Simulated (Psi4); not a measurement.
# C2H4O2 (glycolaldehyde): CAM-B3LYP/def2-SVPD

Aim: the vertical ionisation energy of C2H4O2 (glycolaldehyde) at CAM-B3LYP/def2-SVPD, from 2 runs. 

The results are computed with Psi4 1.11.

### Step 1. Starting point

C2H4O2 has 8 atoms, charge 0, and is taken as a singlet. As SMILES, `O=CCO`. The shape is that of a PBE0-D4/def2-TZVP optimisation. This is one conformer, not always the lowest.

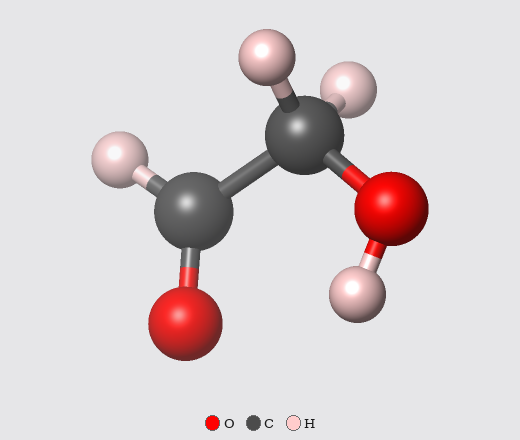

The structure, seen from a chosen angle (oxygen red, carbon dark grey, hydrogen pink).

### Step 2. Energy and forces at CAM-B3LYP/def2-SVPD

calc.dat

```
memory 1600 MB

molecule {
  0 1
  O
  C 1 1.202768
  C 2 1.496632 1 121.69753
  O 3 1.386852 2 112.15438 1 -0.04131
  H 2 1.10759 1 121.6293 3 179.9948
  H 3 1.102002 4 111.60989 2 -120.75499
  H 3 1.101879 6 106.04511 4 121.73949
  H 4 0.968917 3 105.92148 7 120.86685
  units angstrom
  symmetry c1
  no_reorient
  no_com
}

set basis def2-SVPD
set puream true
set e_convergence 1e-09
set d_convergence 1e-08
set scf_type pk
set dft_radial_points 99
set dft_spherical_points 590

e, wfn = gradient("cam-b3lyp", return_wfn=True)
oeprop(wfn, "WIBERG_LOWDIN_INDICES", "QUADRUPOLE", "MAYER_INDICES", title="CAM-B3LYP")
```

Run with:

```console
$ psi4 -i calc.dat -o calc.out -n 1
```

calc.out:

```text
[...]
  Running in c1 symmetry.
[...]
  Nuclear repulsion =  120.277865452866706
[...]
  Multiplicity = 1
[...]
  Nalpha       = 16
  Nbeta        = 16
[...]
    Number of basis functions: 118
[...]
   @RKS iter   1:  -228.59397945520675   -3.16358e-01   6.00775e-03 DIIS/ADIIS
[...]
   @RKS iter  12:  -228.80123863294014   -2.61480e-12   2.20057e-09 DIIS
[...]
    Orbital Energies [Eh]
    ---------------------
    Doubly Occupied:
       1A    -19.247079     2A    -19.227985     3A    -10.378590
       4A    -10.334612     5A     -1.163432     6A     -1.110544
       7A     -0.826330     8A     -0.677176     9A     -0.617429
      10A     -0.571629    11A     -0.566421    12A     -0.515811
      13A     -0.472199    14A     -0.444067    15A     -0.364943
      16A     -0.359604
[...]
  @RKS Final Energy:  -228.80123863294014
   => Energetics <=
    Nuclear Repulsion Energy =            120.2778654528667062
    One-Electron Energy =                -549.7012181375769160
    Two-Electron Energy =                 222.1096245687815554
    DFT Exchange-Correlation Energy =     -21.4875105170114793
    Empirical Dispersion Energy =           0.0000000000000000
    VV10 Nonlocal Energy =                  0.0000000000000000
    Total Energy =                       -228.8012386329401409
[...]
  -Total Gradient:
     Atom            X                  Y                   Z
    ------   -----------------  -----------------  -----------------
       1       -0.000002061433    -0.000092246835     0.004216887389
       2        0.000008347733     0.000082870418    -0.001079776127
       3       -0.000050201094     0.001114113079    -0.001224712260
       4       -0.000007729712    -0.001167752246     0.000565129586
       5       -0.000004898669    -0.002788094426    -0.001494944613
       6       -0.002541393643     0.000180946255    -0.001997843063
       7        0.002586428650     0.000183925796    -0.002021329360
       8        0.000011561273     0.002490820876     0.003039054236
[...]
 Multipole Moments:
 ------------------------------------------------------------------------------------
     Multipole            Electronic (a.u.)      Nuclear  (a.u.)        Total (a.u.)
 ------------------------------------------------------------------------------------
 L = 1.  Multiply by 2.5417464519 to convert [e a0] to [Debye]
 Dipole X            :         -0.0010794            0.0020529            0.0009736
 Dipole Y            :          0.3957444            0.1739348            0.5696792
 Dipole Z            :         -1.9830058            2.8587182            0.8757124
 Magnitude           :                                                    1.0447045
 L = 2.  Multiply by 1.3450342976 to convert [e a0^2] to [Debye ang]
 Quadrupole XX       :        -23.0928769            5.5347798          -17.5580971
 Quadrupole XY       :         -0.0388432            0.0359142           -0.0029289
[...]
```

Wall time 44 s (1 thread of Intel Xeon Platinum 8488C (Sapphire Rapids), shared host); peak memory 0.9 GiB.

### Step 3. The doublet cation: the energy at UCAM-B3LYP/def2-SVPD

job.py

```python
import psi4

psi4.set_memory(1600000000)
psi4.set_num_threads(1)
psi4.set_output_file('run.log', False)

geom = psi4.geometry("""
1 2
O     -0.677400    -0.184900    -1.577900
C      0.186000     0.292000    -0.889600
C      0.244700     0.041200     0.584700
O     -0.787900    -0.777200     1.017500
H      0.977600     0.938900    -1.315800
H      1.230800    -0.397100     0.808100
H      0.225200     1.020400     1.089600
H     -1.306900    -0.990500     0.227600
symmetry c1
no_reorient
no_com
""")

psi4.set_options({
    'basis': 'def2-SVPD',
    'reference': 'uks',
    'puream': True,
    'e_convergence': 1e-09,
    'd_convergence': 1e-08,
    'scf_type': 'pk',
    'dft_radial_points': 99,
    'dft_spherical_points': 590,
    'maxiter': 200,
})

energy_value = psi4.energy("cam-b3lyp")
print(f'total energy {energy_value:.8f} hartree = {energy_value * 27.211386:.5f} eV')
```

Run with:

```console
$ python job.py
```

run.log:

```text
[...]
  Running in c1 symmetry.
[...]
  Nuclear repulsion =  120.277890897721306
[...]
  Multiplicity = 2
[...]
  Nalpha       = 16
  Nbeta        = 15
[...]
    Number of basis functions: 118
[...]
   @UKS iter   1:  -228.26661926563622    1.10040e-02   4.69727e-03 ADIIS/DIIS
[...]
   @UKS iter  29:  -228.39813324037550   -9.69180e-12   5.24924e-09 DIIS
[...]
   @S^2 Observed:                7.580563594E-01
[...]
    Orbital Energies [Eh]
    ---------------------
    Alpha Occupied:
       1A    -19.649924     2A    -19.458042     3A    -10.694606
       4A    -10.604691     5A     -1.529554     6A     -1.353042
       7A     -1.108945     8A     -0.970191     9A     -0.930025
      10A     -0.888541    11A     -0.853037    12A     -0.780016
      13A     -0.771613    14A     -0.745215    15A     -0.667573
      16A     -0.591123
    Alpha Virtual:
      17A     -0.300305    18A     -0.145453    19A     -0.130563
      20A     -0.096645    21A     -0.081667    22A     -0.062544
      23A     -0.057427    24A     -0.035136    25A     -0.032816
[...]
  @UKS Final Energy:  -228.39813324037550
   => Energetics <=
    Nuclear Repulsion Energy =            120.2778908977213064
    One-Electron Energy =                -540.5642454476239891
    Two-Electron Energy =                 213.1406203163647888
    DFT Exchange-Correlation Energy =     -21.2523990068376207
    Empirical Dispersion Energy =           0.0000000000000000
    VV10 Nonlocal Energy =                  0.0000000000000000
    Total Energy =                       -228.3981332403755005
[...]
 Multipole Moments:
 ------------------------------------------------------------------------------------
     Multipole            Electronic (a.u.)      Nuclear  (a.u.)        Total (a.u.)
 ------------------------------------------------------------------------------------
 L = 1.  Multiply by 2.5417464519 to convert [e a0] to [Debye]
 Dipole X            :         15.8242213          -15.1395409            0.6846804
 Dipole Y            :         10.3828893           -9.6865471            0.6963421
 Dipole Z            :          9.1657281          -10.3993518           -1.2336238
 Magnitude           :                                                    1.5733745
[...]
```

The script printed:

```text
total energy -228.39813324 hartree = -6215.02977 eV
```

Run time: 99 s. Hardware: 1 thread of Intel Xeon Platinum 8488C (Sapphire Rapids), shared host; peak memory 0.9 GiB.

### Step 4. Outcome

Level: CAM-B3LYP/def2-SVPD.

```
                                          quantity          value
                      singlet C2H4O2: total energy  -228.80124 Eh
                     singlet C2H4O2: dipole moment         2.66 D
                       singlet C2H4O2: HOMO energy       -9.79 eV
                       singlet C2H4O2: LUMO energy       -0.04 eV
                     singlet C2H4O2: HOMO–LUMO gap        9.75 eV
          singlet C2H4O2: largest force on an atom     0.217 eV/Å
                      doublet cation: total energy  -228.39813 Eh
doublet cation: HOMO energy (highest over α and β)      -16.06 eV
 doublet cation: LUMO energy (lowest over α and β)      -12.17 eV
                              doublet cation: ⟨S²⟩          0.758
vertical ionisation energy (to the doublet cation)      10.969 eV
```

In words: The vertical ionisation energy comes to 10.97 eV (253 kcal/mol). −ε(HOMO) before ionisation, 9.79 eV, is 1.18 eV below this ionisation energy.
